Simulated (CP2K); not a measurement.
# Si2H4ClF (SMILES F[SiH]([SiH3])Cl): revPBE-D3(BJ)/TZV2P-MOLOPT-PBE-GTH (core potential)

Aim: the energy change on altering one bond length of Si2H4ClF at revPBE-D3(BJ)/TZV2P-MOLOPT-PBE-GTH (core potential), from 2 runs. 

The results are computed with CP2K 2026.2.

## Step 1: Starting point

The species is Si2H4ClF (8 atoms), meant as a singlet with charge 0. As SMILES, `F[SiH]([SiH3])Cl`. Geometry: relaxed at PBE0-D4/def2-TZVP.

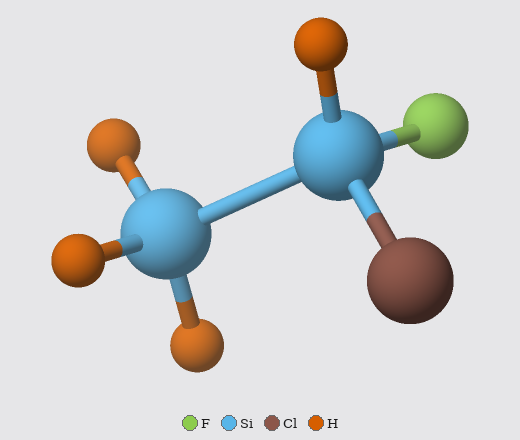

The structure, seen from a chosen angle (fluorine green, silicon blue, chlorine brown, hydrogen orange).

## Step 2: The energy at revPBE-D3(BJ)/TZV2P-MOLOPT-PBE-GTH (core potential)

File molecule.xyz:

```xyz
8

F     -1.329000     1.796800     0.161200
Si    -0.382900     0.812800    -0.667700
Si     0.539000    -0.793000     0.761300
Cl    -1.534100    -0.130100    -2.075900
H      0.596600     1.655400    -1.392300
H      1.355700    -0.131100     1.812300
H      1.403500    -1.693800    -0.044400
H     -0.556600    -1.574100     1.389600
```

File qs.inp:

```
&GLOBAL
  PROJECT qs
  RUN_TYPE ENERGY
  PRINT_LEVEL MEDIUM
&END

&FORCE_EVAL
  METHOD QUICKSTEP
  &DFT
    BASIS_SET_FILE_NAME BASIS_MOLOPT_UZH
    POTENTIAL_FILE_NAME POTENTIAL_UZH
    CHARGE 0
    MULTIPLICITY 1
    &QS
      METHOD GPW
      EPS_DEFAULT 1.0E-10
    &END
    ! real-space grids
    &MGRID
      CUTOFF 400
      REL_CUTOFF 50
      NGRIDS 4
    &END
    &POISSON
      PERIODIC NONE
      POISSON_SOLVER MULTIPOLE
    &END
    ! self-consistent field
    &SCF
      SCF_GUESS ATOMIC
      EPS_SCF 1.0E-06
      MAX_SCF 80
      ADDED_MOS 10
      &DIAGONALIZATION
        ALGORITHM STANDARD
      &END
      &MIXING
        METHOD BROYDEN_MIXING
        ALPHA 0.3
        NBUFFER 8
      &END
    &END
    &XC
      &XC_FUNCTIONAL
        &PBE
          PARAMETRIZATION REVPBE
        &END
      &END
      &VDW_POTENTIAL
        POTENTIAL_TYPE PAIR_POTENTIAL
        &PAIR_POTENTIAL
          TYPE DFTD3(BJ)
          PARAMETER_FILE_NAME dftd3.dat
          REFERENCE_FUNCTIONAL revPBE
          R_CUTOFF 15
        &END
      &END
    &END
    &PRINT
      &MOMENTS
        PERIODIC F
        REFERENCE COM
        MAX_MOMENT 1
      &END
      &MO ON
        ENERGIES T
        OCCUPATION_NUMBERS T
        NDIGITS 6
        &EACH
          QS_SCF 0
        &END
        ADD_LAST NUMERIC
      &END
      &HIRSHFELD OFF
      &END
    &END
  &END
  &SUBSYS
    &CELL
      ABC [angstrom] 9.9 10.5 10.9
      PERIODIC NONE
    &END
    &TOPOLOGY
      COORD_FILE_NAME molecule.xyz
      COORD_FILE_FORMAT XYZ
      &CENTER_COORDINATES
      &END
    &END
    &KIND F
      BASIS_SET TZV2P-MOLOPT-PBE-GTH-q7
      POTENTIAL GTH-PBE-q7
    &END
    &KIND Si
      BASIS_SET TZV2P-MOLOPT-PBE-GTH-q4
      POTENTIAL GTH-PBE-q4
    &END
    &KIND Cl
      BASIS_SET TZV2P-MOLOPT-PBE-GTH-q7
      POTENTIAL GTH-PBE-q7
    &END
    &KIND H
      BASIS_SET TZV2P-MOLOPT-PBE-GTH-q1
      POTENTIAL GTH-PBE-q1
    &END
  &END
&END
```

Command:

```sh
$ OMP_NUM_THREADS=1 cp2k.psmp qs.inp > qs.out
```

The log of the run, cut to the lines that bear on the results:

```text
CP2K| version string:                                       CP2K version 2026.2
[...]
 GLOBAL| Method name                                                        CP2K
[...]
 GLOBAL| Run type                                                         ENERGY
[...]
 DFT| Spin restricted Kohn-Sham (RKS) calculation                            RKS
 DFT| Multiplicity                                                             1
[...]
 DFT| Charge                                                                   0
[...]
 FUNCTIONAL| PBE:
[...]
 QS| Method:                                                                 GPW
[...]
 QS| Density cutoff [a.u.]:                                                200.0
[...]
 QS| Relative density cutoff [a.u.]:                                        25.0
[...]
                             - Atoms:                                          8
[...]
                             - Spherical basis functions:                    172
[...]
 Number of electrons:                                                         26
[...]
     1 NoMix/Diag. 0.30E+00    4.8     0.64883938       -49.2439988001 -4.92E+01
[...]
    22 Broy./Diag. 0.30E+00    5.9     0.00000061       -49.6118016511 -3.25E-07
  *** SCF run converged in    22 steps ***
[...]
  Overlap energy of the core charge distribution:               0.00000004483867
  Self energy of the core charge distribution:               -124.19696294724844
  Core Hamiltonian energy:                                     32.31864833254252
  Hartree energy:                                              53.78106916201478
  Exchange-correlation energy:                                -11.49830851937120
  Dispersion energy:                                           -0.01624772387507
  Total energy:                                               -49.61180165109874
[...]
                     Mulliken Population Analysis
 #  Atom  Element  Kind  Atomic population                           Net charge
       1     F        1          7.355755                             -0.355755
       2     Si       2          3.312896                              0.687104
       3     Si       2          3.726469                              0.273531
       4     Cl       3          7.277702                             -0.277702
       5     H        4          1.085865                             -0.085865
       6     H        4          1.082276                             -0.082276
       7     H        4          1.082480                             -0.082480
       8     H        4          1.076557                             -0.076557
 # Total charge                             26.000000                 -0.000000
[...]
  Dipole moment [Debye]
    X=  0.1391359E+01 Y= -0.5177907E+00 Z=  0.4060649E+00  Total=      1.5391151
 ENERGY| Total FORCE_EVAL ( QS ) energy [hartree]            -49.611801651098737
[...]
```

Run time: 2.1 min. Hardware: 1 thread of Intel Xeon at 2.50GHz (Skylake/Cascade Lake), shared host; peak memory 1.5 GiB.

## Step 3: The distorted shape at the same level

File molecule.xyz:

```xyz
8

F     -1.475946     1.670392     0.269905
Si    -0.529846     0.686392    -0.558995
Si     0.392054    -0.919408     0.870005
Cl    -1.681046    -0.256508    -1.967195
H      0.596600     1.655400    -1.392300
H      1.208754    -0.257508     1.921005
H      1.256554    -1.820208     0.064305
H     -0.703546    -1.700508     1.498305
```

File mol.inp:

```
&GLOBAL
  PROJECT mol
  RUN_TYPE ENERGY
  PRINT_LEVEL MEDIUM
&END

&FORCE_EVAL
  METHOD QUICKSTEP
  &DFT
    BASIS_SET_FILE_NAME BASIS_MOLOPT_UZH
    POTENTIAL_FILE_NAME POTENTIAL_UZH
    &QS
      METHOD GPW
      EPS_DEFAULT 1.0E-10
    &END
    &MGRID
      CUTOFF 400
      REL_CUTOFF 50
      NGRIDS 4
    &END
    &POISSON
      PERIODIC NONE
      POISSON_SOLVER MULTIPOLE
    &END
    &SCF
      SCF_GUESS ATOMIC
      EPS_SCF 1.0E-06
      MAX_SCF 30
      &OT
        MINIMIZER DIIS
        PRECONDITIONER FULL_ALL
      &END
      &OUTER_SCF
        EPS_SCF 1.0E-06
        MAX_SCF 8
      &END
    &END
    &XC
      &XC_FUNCTIONAL
        &PBE
          PARAMETRIZATION REVPBE
        &END
      &END
      &VDW_POTENTIAL
        POTENTIAL_TYPE PAIR_POTENTIAL
        &PAIR_POTENTIAL
          TYPE DFTD3(BJ)
          PARAMETER_FILE_NAME dftd3.dat
          REFERENCE_FUNCTIONAL revPBE
          R_CUTOFF 15
        &END
      &END
    &END
    &PRINT
      &MOMENTS
        PERIODIC F
        REFERENCE COM
        MAX_MOMENT 1
      &END
      &MO_CUBES
        NLUMO 1
        NHOMO -1
        WRITE_CUBE F
      &END
      &HIRSHFELD OFF
      &END
    &END
  &END
  &SUBSYS
    &CELL
      ABC 9.9 10.5 10.9
      PERIODIC NONE
    &END
    &TOPOLOGY
      COORD_FILE_NAME molecule.xyz
      COORD_FILE_FORMAT XYZ
      &CENTER_COORDINATES
      &END
    &END
    &KIND F
      BASIS_SET TZV2P-MOLOPT-PBE-GTH-q7
      POTENTIAL GTH-PBE-q7
    &END
    &KIND Si
      BASIS_SET TZV2P-MOLOPT-PBE-GTH-q4
      POTENTIAL GTH-PBE-q4
    &END
    &KIND Cl
      BASIS_SET TZV2P-MOLOPT-PBE-GTH-q7
      POTENTIAL GTH-PBE-q7
    &END
    &KIND H
      BASIS_SET TZV2P-MOLOPT-PBE-GTH-q1
      POTENTIAL GTH-PBE-q1
    &END
  &END
&END
```

Command:

```sh
$ OMP_NUM_THREADS=1 cp2k.psmp -i mol.inp > mol.out 2>&1
```

The log of the run, cut to the lines that bear on the results:

```text
CP2K| version string:                                       CP2K version 2026.2
[...]
 GLOBAL| Method name                                                        CP2K
[...]
 GLOBAL| Run type                                                         ENERGY
[...]
 DFT| Spin restricted Kohn-Sham (RKS) calculation                            RKS
 DFT| Multiplicity                                                             1
[...]
 DFT| Charge                                                                   0
[...]
 FUNCTIONAL| PBE:
[...]
 QS| Method:                                                                 GPW
[...]
 QS| Density cutoff [a.u.]:                                                200.0
[...]
 QS| Relative density cutoff [a.u.]:                                        25.0
[...]
                             - Atoms:                                          8
[...]
                             - Spherical basis functions:                    172
[...]
 Number of electrons:                                                         26
[...]
     1 OT DIIS     0.15E+00    4.2     0.15052325       -47.2311966774 -4.72E+01
[...]
     3 OT DIIS     0.15E+00    5.0     0.00000054       -49.6010314001 -2.87E-10
  *** SCF run converged in     3 steps ***
[...]
  Overlap energy of the core charge distribution:               0.00000003476712
  Self energy of the core charge distribution:               -124.19696294724844
  Core Hamiltonian energy:                                     32.20515360921993
  Hartree energy:                                              53.86113762063291
  Exchange-correlation energy:                                -11.45408543724497
  Dispersion energy:                                           -0.01627428024415
  Total energy:                                               -49.60103140011761
[...]
  Dipole moment [Debye]
    X=  0.1199165E+01 Y= -0.7744674E+00 Z=  0.5800809E+00  Total=      1.5408729
[...]
 WARNING : did not converge in ot_eigensolver
 number of iterations          299  exceeded maximum
 current gradient / target gradient   3.8199276345463214E-005  /    1.0000000000000001E-005
[...]
 HOMO - LUMO gap [eV] :    5.701277
 ENERGY| Total FORCE_EVAL ( QS ) energy [hartree]            -49.601031400117606
[...]
```

Run time: 2.8 min. Hardware: 1 thread of Intel Xeon at 2.50GHz (Skylake/Cascade Lake), shared host; peak memory 0.9 GiB.

## Step 4: Results

Level: revPBE-D3(BJ)/TZV2P-MOLOPT-PBE-GTH (core potential).

| quantity | value |
| --- | --- |
| first shape: total energy | -49.61180 Eh |
| first shape: dipole moment | 1.54 D |
| first shape: HOMO energy | -7.14 eV |
| first shape: LUMO energy | -1.34 eV |
| first shape: HOMO–LUMO gap | 5.80 eV |
| first shape: dispersion energy | -42.66 kJ/mol |
| distorted shape: total energy | -49.60103 Eh |
| distorted shape: dipole moment | 1.54 D |
| distorted shape: HOMO energy | -7.10 eV |
| distorted shape: LUMO energy | -1.40 eV |
| distorted shape: HOMO–LUMO gap | 5.70 eV |
| distorted shape: dispersion energy | -42.73 kJ/mol |
| energy change with the Si2–H5 bond stretched from 1.481 to 1.704 Å | 0.293 eV |

In words: With the Si2–H5 bond stretched from 1.481 to 1.704 Å the energy rises by 0.29 eV (6.8 kcal/mol). The first shape isn't relaxed at this level, so the change isn't measured from a minimum.
